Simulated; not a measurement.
# 4 CH3CH2OH in a periodic box: molecular dynamics, part 2 of 3

The plan is to see how the packed molecules move, order and perhaps react. The start is relaxed first. Runs: 30 steps of 0.5 fs under a Langevin thermostat at 400 K; 30 steps of 0.5 fs under a Nosé-Hoover thermostat at 400 K. The molecules were packed at random to 0.717 g/cm³.

DFT r2SCAN+D3(BJ), plane waves, PAW, scalar-relativistic, no spin polarisation. Earlier steps stand in the parts before.

## 6. Frames and traces

One step in 3; energies are changes from step 0; msd is the mean square displacement from the start, the centre of mass held:

| time (fs) | T (K) | potential energy change (meV/atom) | msd H (Å²) | msd O (Å²) | msd C (Å²) |
| --- | --- | --- | --- | --- | --- |
| 0.0 | 389 | 0.0 | 0.000 | 0.000 | 0.000 |
| 1.5 | 330 | 5.8 | 0.001 | 0.000 | 0.000 |
| 3.0 | 262 | 17.3 | 0.003 | 0.001 | 0.001 |
| 4.5 | 207 | 24.3 | 0.006 | 0.001 | 0.001 |
| 6.0 | 203 | 25.9 | 0.009 | 0.002 | 0.002 |
| 7.5 | 198 | 27.4 | 0.011 | 0.003 | 0.002 |
| 9.0 | 172 | 31.3 | 0.014 | 0.003 | 0.003 |
| 10.5 | 169 | 34.2 | 0.016 | 0.004 | 0.003 |
| 12.0 | 204 | 32.2 | 0.017 | 0.004 | 0.003 |
| 13.5 | 265 | 25.5 | 0.018 | 0.004 | 0.004 |
| 15.0 | 313 | 18.6 | 0.019 | 0.003 | 0.004 |

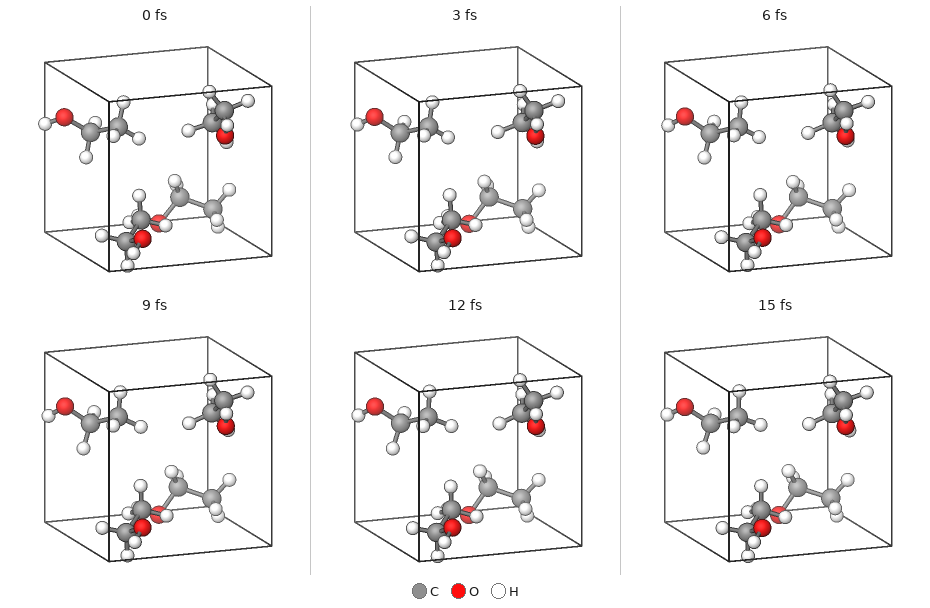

The system at six times, viewed slightly off an axis. Each atom of the cell is drawn once. Atoms are followed across the cell's faces. Sticks are the contacts of the first frame, kept unless stretched by 40 %.

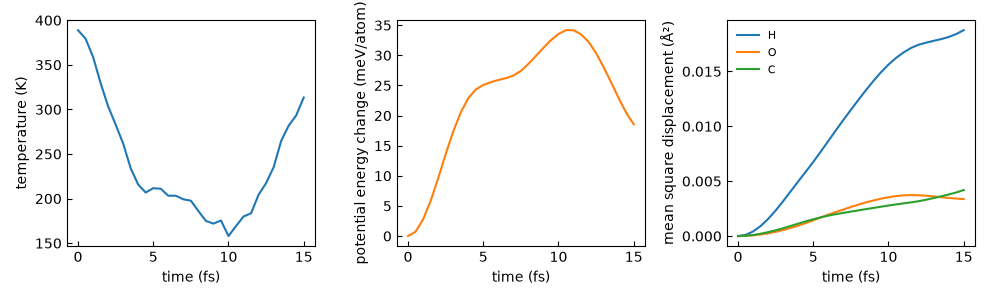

Traces against time; each panel has its own scale. The dashed line is the set temperature.

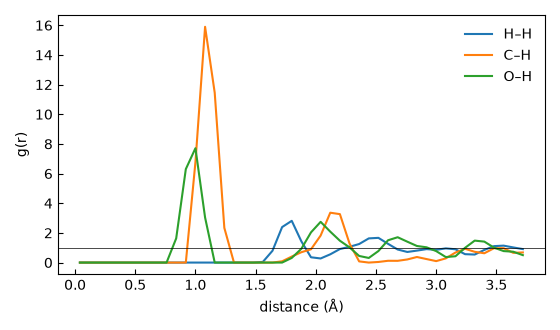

Pair distribution functions over the second half of the run, in bins of 0.08 Å, lightly smoothed, out to 3.8 Å.

First peaks of g(r) (not always the tallest), and, where a minimum follows, the mean number of second-named atoms round a first-named one up to the next minimum:

| pair | peak (Å) | height | minimum (Å) | neighbours |
| --- | --- | --- | --- | --- |
| H–H | 1.80 | 2.8 | 2.04 | 1.4 |
| C–H | 1.08 | 15.9 | 1.32 | 2.5 |
| O–H | 1.00 | 7.7 | 1.16 | 1.0 |

## 7. Snapshots as a file

Extended XYZ, with forces in eV/Å:

```xyz
36
Lattice="7.529 0.000 0.000 0.000 7.529 0.000 0.000 0.000 7.529" Properties=species:S:1:pos:R:3:forces:R:3 pbc="T T T" time_fs=5.0 T=212 dE=0.9025
C     2.934    2.043    5.033   -1.155   -1.749    0.377
C     1.758    1.192    4.552   -0.662    1.846    2.369
O     1.684    0.048    5.380    0.209   -0.456   -0.428
H     1.040   -0.472    4.901   -0.185   -1.068    0.526
H     0.817    1.748    4.800    0.521    0.091   -0.880
H     1.789    0.927    3.520    0.144   -0.062   -0.914
H     2.988    2.936    4.508    0.166    1.764   -0.824
H     2.882    2.201    6.098   -0.426    0.368    0.364
H     3.817    1.483    4.913    1.383   -0.685   -0.493
C     5.523    5.352    5.522   -2.000   -0.216   -0.550
C     6.751    5.409    6.337    0.758    1.004   -0.316
O     7.882    5.038    5.508   -0.411   -0.254    1.559
H     8.530    4.842    6.219    0.365   -0.074   -0.668
H     6.917    6.463    6.676   -0.145   -0.524   -0.132
H     6.645    4.825    7.256    0.326   -0.396   -0.157
H     4.659    5.774    6.091    0.469   -0.649   -0.274
H     5.590    6.024    4.673    0.263    0.057   -0.315
H     5.257    4.333    5.105    0.375    1.012    0.733
C     2.607    6.509    0.925   -0.738   -0.131   -1.332
C     1.833    5.253    1.377    0.469    1.526   -1.317
O     1.885    4.330    0.270   -0.661   -0.413    0.555
H     1.456    3.507    0.575    0.163    0.348   -0.266
H     2.350    4.813    2.209   -0.158   -0.213    0.713
H     0.807    5.604    1.607    0.273   -0.707    0.111
H     2.532    7.302    1.645    0.217    0.224    0.701
H     3.647    6.280    0.699    0.067   -0.002    0.203
H     2.184    6.960   -0.023    0.277   -0.764    0.760
C     5.275    2.197    1.439    1.647   -1.828    1.598
C     6.170    1.117    0.746    0.179    0.805    1.843
O     7.535    1.342    1.245   -0.832    0.200   -0.788
H     8.127    0.725    0.811    0.026   -0.182   -0.234
H     5.907    0.071    1.023   -0.245    0.735   -0.092
H     6.004    1.249   -0.315    0.688   -0.056   -0.562
H     4.299    2.020    1.087   -1.484   -0.134   -0.069
H     5.361    2.080    2.574   -0.340    0.189   -1.529
H     5.533    3.206    1.181    0.460    0.395   -0.272
36
Lattice="7.529 0.000 0.000 0.000 7.529 0.000 0.000 0.000 7.529" Properties=species:S:1:pos:R:3:forces:R:3 pbc="T T T" time_fs=10.0 T=158 dE=1.2079
C     2.915    2.028    5.030    2.550    0.518   -0.581
C     1.795    1.192    4.562   -1.406    0.544   -0.567
O     1.677    0.062    5.385   -0.078   -1.223   -0.310
H     1.033   -0.448    4.868    0.248   -0.757    0.959
H     0.869    1.732    4.785   -0.175    0.535   -0.913
H     1.818    0.846    3.478    0.182    0.849    1.030
H     2.994    3.064    4.521   -0.103   -1.788    0.872
H     2.894    2.122    6.117   -0.489    0.452   -0.005
H     3.872    1.423    4.913   -0.726    0.925   -0.345
C     5.524    5.333    5.511   -0.775    1.280   -0.528
C     6.736    5.408    6.327    1.214   -1.045    0.430
O     7.883    5.052    5.504   -0.950   -0.287    0.848
H     8.501    4.824    6.206    0.987   -0.225   -0.086
H     6.930    6.418    6.638   -0.229    0.807    0.365
H     6.661    4.806    7.292    0.281    0.238   -1.208
H     4.704    5.714    6.085   -0.775   -0.008    0.395
H     5.617    6.059    4.707    0.082    0.025   -0.393
H     5.247    4.400    5.068    0.152   -0.809    0.034
C     2.600    6.477    0.926   -1.042    1.011    0.823
C     1.808    5.245    1.365    0.621    0.132   -0.589
O     1.897    4.317    0.242   -0.272    0.686    0.200
H     1.557    3.472    0.529   -0.293   -0.386    0.158
H     2.286    4.718    2.213   -0.512    0.590   -0.037
H     0.762    5.569    1.574    0.517   -0.623    0.023
H     2.531    7.318    1.666    0.262   -0.941   -0.190
H     3.625    6.254    0.725    0.710   -0.191    0.007
H     2.180    6.930    0.026   -0.062   -0.390   -0.288
C     5.298    2.188    1.453   -0.596   -0.637   -1.849
C     6.187    1.123    0.744    0.214    1.858    0.420
O     7.542    1.330    1.260    0.056   -0.066   -1.236
H     8.176    0.728    0.822   -0.693    0.339    0.115
H     5.963    0.109    0.984   -0.791   -0.723    0.339
H     5.963    1.262   -0.349    1.132   -0.062    0.561
H     4.256    1.963    1.068    0.909    0.475    0.749
H     5.360    2.108    2.519   -0.099   -0.069    0.614
H     5.552    3.235    1.139   -0.053   -1.034    0.182
36
Lattice="7.529 0.000 0.000 0.000 7.529 0.000 0.000 0.000 7.529" Properties=species:S:1:pos:R:3:forces:R:3 pbc="T T T" time_fs=15.0 T=313 dE=0.6678
C     2.938    2.024    5.022    1.849   -0.429    1.557
C     1.815    1.195    4.564   -1.142   -0.271   -0.725
O     1.679    0.052    5.359    0.614   -0.595    1.001
H     1.039   -0.507    4.925   -0.238   -0.740    0.117
H     0.898    1.733    4.691   -0.759    0.883   -0.335
H     1.850    0.833    3.532    0.348    0.574   -0.309
H     2.985    3.039    4.601    0.032   -0.525    0.015
H     2.848    2.107    6.146   -0.010    0.215   -1.034
H     3.898    1.439    4.894   -0.702    0.882   -0.147
C     5.509    5.351    5.480   -0.757    0.428    0.525
C     6.731    5.390    6.323    1.056    0.106   -0.784
O     7.867    5.052    5.496   -0.097   -0.415    0.696
H     8.536    4.799    6.162    0.200    0.037   -0.367
H     6.910    6.406    6.640   -0.169    0.644    0.441
H     6.707    4.784    7.220   -0.140   -0.498    0.122
H     4.658    5.663    6.111    0.105   -0.119   -0.490
H     5.658    6.091    4.695   -0.292   -0.120   -0.225
H     5.301    4.371    5.056    0.083   -0.045   -0.021
C     2.569    6.448    0.941    1.191    0.221   -0.185
C     1.802    5.227    1.350    0.128   -1.182    0.046
O     1.892    4.324    0.233   -0.315   -1.321   -0.114
H     1.602    3.425    0.522    0.166    1.085   -0.288
H     2.175    4.650    2.222    0.096    0.843   -0.132
H     0.747    5.419    1.533   -0.214    0.377    0.159
H     2.544    7.238    1.677   -0.064    0.116    0.551
H     3.666    6.221    0.767   -1.279    0.119    0.070
H     2.147    6.890    0.028    0.210   -0.361   -0.049
C     5.316    2.146    1.445   -0.294    0.333   -0.975
C     6.202    1.154    0.752    0.185   -0.723    0.155
O     7.541    1.325    1.246    0.463    0.174   -0.745
H     8.154    0.700    0.818   -0.607    0.286    0.062
H     5.933    0.121    0.981   -0.376   -0.090    0.094
H     6.035    1.259   -0.347    0.746    0.153    0.495
H     4.293    1.929    1.133   -0.056    0.306   -0.064
H     5.328    2.143    2.511    0.324   -0.316    0.828
H     5.609    3.148    1.111   -0.285   -0.034    0.054
```

Reading of run 1. Against a set 400 K the second half averages 213 K, going from 198 to 313 K over that half; 29 meV/atom has gone into potential energy, and a thermostat that acts over some 50 fs has not made it up in 15 fs. Over the second half H atoms stand 0.1 Å (root mean square) from where they began, and the farthest move is 0.3 Å.

## 8. Run 2

30 steps of 0.5 fs under a Nosé-Hoover thermostat at 400 K, starting from the last frame of an earlier run, with new velocities. H is given a mass of 2.014 u.

File input.yaml:

```yaml
crystal:
  lattice:
    - [7.529072, 0.0, 0.0]
    - [0.0, 7.529072, 0.0]
    - [0.0, 0.0, 7.529072]
  atoms:
    - { symbol: C, position: [0.3902665, 0.26878282, 0.66705926] }
    - { symbol: C, position: [0.24100823, 0.15875893, 0.60613659] }
    - { symbol: O, position: [0.2229369, 0.00690924, 0.71180184] }
    - { symbol: H, position: [0.13798258, -0.06736816, 0.65416882] }
    - { symbol: H, position: [0.11925538, 0.23011395, 0.62311077] }
    - { symbol: H, position: [0.24574089, 0.11066013, 0.46908354] }
    - { symbol: H, position: [0.39641011, 0.40361538, 0.61110636] }
    - { symbol: H, position: [0.37832345, 0.27984771, 0.81633381] }
    - { symbol: H, position: [0.51776239, 0.19110087, 0.65005177] }
    - { symbol: C, position: [0.73171717, 0.71064078, 0.72781946] }
    - { symbol: C, position: [0.89402954, 0.71587429, 0.8397901] }
    - { symbol: O, position: [1.0448999, 0.67097874, 0.72998969] }
    - { symbol: H, position: [1.13368216, 0.63733327, 0.81841924] }
    - { symbol: H, position: [0.91772945, 0.85079279, 0.88191012] }
    - { symbol: H, position: [0.89074906, 0.63543015, 0.95897] }
    - { symbol: H, position: [0.61872716, 0.75211214, 0.81164619] }
    - { symbol: H, position: [0.75146598, 0.80904718, 0.62352849] }
    - { symbol: H, position: [0.70401986, 0.58059313, 0.6714724] }
    - { symbol: C, position: [0.34118105, 0.85638331, 0.12503149] }
    - { symbol: C, position: [0.23930456, 0.69428963, 0.17932437] }
    - { symbol: O, position: [0.25134189, 0.57435763, 0.03095057] }
    - { symbol: H, position: [0.21274562, 0.45485301, 0.06931373] }
    - { symbol: H, position: [0.28889896, 0.61759788, 0.29513251] }
    - { symbol: H, position: [0.09922141, 0.71973548, 0.20360752] }
    - { symbol: H, position: [0.33793871, 0.96139569, 0.22269275] }
    - { symbol: H, position: [0.48686815, 0.82620692, 0.10194464] }
    - { symbol: H, position: [0.28512412, 0.91517598, 0.00372406] }
    - { symbol: C, position: [0.70607365, 0.28499157, 0.19192351] }
    - { symbol: C, position: [0.82367921, 0.15329164, 0.09994534] }
    - { symbol: O, position: [1.00155302, 0.17603517, 0.16544136] }
    - { symbol: H, position: [1.0830457, 0.09299851, 0.10866234] }
    - { symbol: H, position: [0.7879975, 0.01599889, 0.13026851] }
    - { symbol: H, position: [0.80149488, 0.16727225, -0.04614902] }
    - { symbol: H, position: [0.57013356, 0.25625577, 0.15050804] }
    - { symbol: H, position: [0.70769945, 0.28467764, 0.33347622] }
    - { symbol: H, position: [0.74496815, 0.41806935, 0.14758583] }
basis:
  ecutwfc: 500.0
kpoints:
  mp_grid: { grid: [1, 1, 1] }
hamiltonian:
  xc: r2scan
  dispersion: d3bj
scf:
  occupations: { method: fermi_dirac, width: 0.02 }
  lower_state_search: "off"
md:
  timestep: 0.5
  n_steps: 30
  ensemble: nvt_nose_hoover
  temperature: 400.0
  initial_velocities: maxwell_boltzmann
  seed: 938156
  nose_hoover: { tau: 100.0, chain_length: 5 }
  masses: [{ species: H, mass: 2.014 }]
```

On the command line:

```sh
$ dft run input.yaml --threads 1 --pin off --max-ram 3072MiB --backend cpu --events-out ev --progress --plain --runs-dir out
```

Standard output, shortened:

```text
Warning: md: disabling space-group detection — thermal motion breaks the input geometry's symmetry, so no spatial operation reduces the k-mesh or symmetrises the density; time reversal is kept, so that k and −k are solved as one point where they differ and the mesh holds both, and exact [...]
Warning: the engine holds no damping parameters fitted to this dispersion correction and functional, so the run takes those fitted to r2scan beside the three-body term, which d3bj leaves out (hamiltonian.dispersion, under Limitations)
Warning: RAYON_NUM_THREADS=1 ignored (pool sized by the plan → 1); use --threads N
[...]
Pseudopotentials: kind: paw
[...]
Bands: 76, of which v1, the nominal top of the filled ones, is band 40 counted from 1 (39 counted from 0)
Symmetry: 1 space group operations
k-points: 1
[...]
SCF iter   1: F=-4673.090619 eV  HF=-4673.743266 eV  |F-HF|=6.53e-1  |Δ(HF+E_count)|=         —  Δρ=5.77e-3  dr2=1.47e-1  dr2_τ=2.31e0  ethr=1.77e-3  ⟨swp⟩=6.0  Hψ=366  notcnv=0  defer=9
[...]
md step     0: t =     0.00 fs  T =   400.0 K  F+E_penalty+E_count = -4673.16205588 eV  E_kin = 1.809640 eV  conserved = -4671.35241589 eV  (9 SCF iters)
[...]
md step     6: t =     3.00 fs  T =   326.5 K  F+E_penalty+E_count = -4672.82566367 eV  E_kin = 1.477070 eV  conserved = -4671.34866036 eV  (3 SCF iters)
[...]
md step     7: t =     3.50 fs  T =   320.5 K  F+E_penalty+E_count = -4672.79867692 eV  E_kin = 1.450133 eV  conserved = -4671.34865412 eV  (3 SCF iters)
[...]
```

## 9. The output, continued: dynamics from the last frame of the run before

The log, continued, shortened:

```text
[...]
md step     8: t =     4.00 fs  T =   319.8 K  F+E_penalty+E_count = -4672.79567960 eV  E_kin = 1.446865 eV  conserved = -4671.34898078 eV  (3 SCF iters)
[...]
md step    13: t =     6.50 fs  T =   340.5 K  F+E_penalty+E_count = -4672.89077674 eV  E_kin = 1.540282 eV  conserved = -4671.35116535 eV  (3 SCF iters)
[...]
  atom   4  H      0.48060840     1.21018964    -0.18689344
  atom   5  H     -0.40969982    -0.23260571     0.45057403
  atom   6  H     -0.30328082    -0.55679890     0.18510018
  atom   7  H      0.00993466     0.00583735     0.18331723
  atom   8  H      0.30378137    -0.46255393    -1.08632067
[...]
--- MD trajectory: 30 steps, t = 0.0 → 15.0 fs ---
  final state: T = 357.7 K   F+E_penalty+E_count = -4672.96496697 eV   E_kin = 1.618307 eV
  conserved energy: peak-to-peak 3.762e-3 eV (1.045e-4 eV/atom) over 15.0 fs
```

Wall time 8.9 min (1 thread of Intel Xeon Platinum 8488C (Sapphire Rapids), shared host); peak memory 1.3 GiB.

[end of part 2 of 3]
